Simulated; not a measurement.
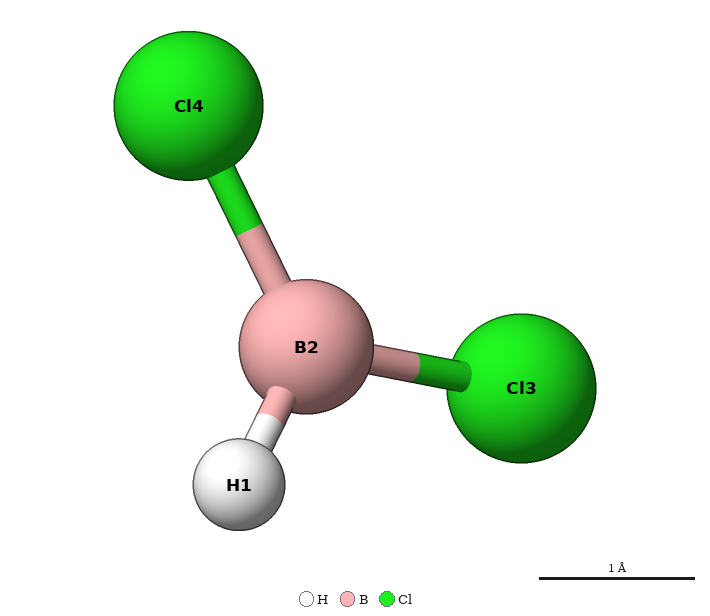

The computed structure is the end point of a PBE0-D4/def2-TZVP optimisation.

List the bonds and their lengths.

```
  bond  length (Å)
 H1–B2       1.187
B2–Cl3       1.734
B2–Cl4       1.734
```

Time and hardware: the PBE0-D4/def2-TZVP relaxation behind this (4 atoms in its input) needed 4.7 s (wall time) on 4 threads of AMD EPYC 7R13. The host was shared, so the time is rough. The program was a development build.
